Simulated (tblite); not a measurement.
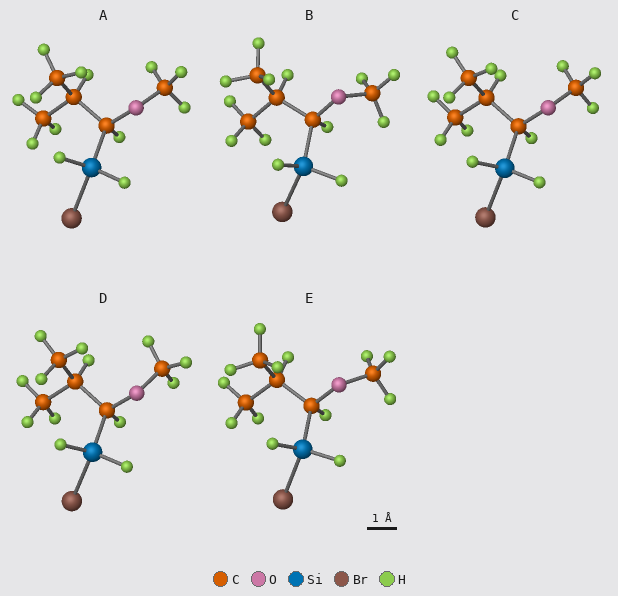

5 geometries from one relaxation of C$_{5}$H$_{13}$BrOSi, in shuffled order. A ball-and-stick model, seen face on.

All numbers below come from GFN2-xTB geometry optimisation, gas phase in tblite 0.8.0. 

Question: Order the frames from highest to lowest energy.

Answer: B, E, A, C, D. They are steps 0, 32, 47, 70, 139, at +87.6 kJ/mol, +14.3 kJ/mol, +12.0 kJ/mol, +1.67 kJ/mol relative to the last. The largest move after the best rigid fit is that of an H atom, 1.05 Å. By element the largest moves are H 1.05 Å, O 0.48 Å, Br 0.47 Å, C 0.30 Å, Si 0.27 Å. Near-neighbour distances that change, for instance: C–Si 1.835 → 1.906 Å, C–O 1.379 → 1.423 Å, Br–Si 2.263 → 2.224 Å, H–Si 1.490 → 1.453 Å. Bond angles that change, for instance: O–C–Si 113.1° → 100.1°, O–C–H 103.5° → 112.0°, C–O–C 108.3° → 115.7°. Among other motions, groups turn about C–C by about 50°, C–O by about 45°. Over 139 geometry steps the energy falls by 87.6 kJ/mol.

Cost: the GFN2-xTB geometry optimisation behind this (21 atoms in its input) took 4.7 s (wall time) on one thread of Intel Xeon at 2.5 GHz, with a peak memory of 0.18 GiB. The host was shared with other jobs.
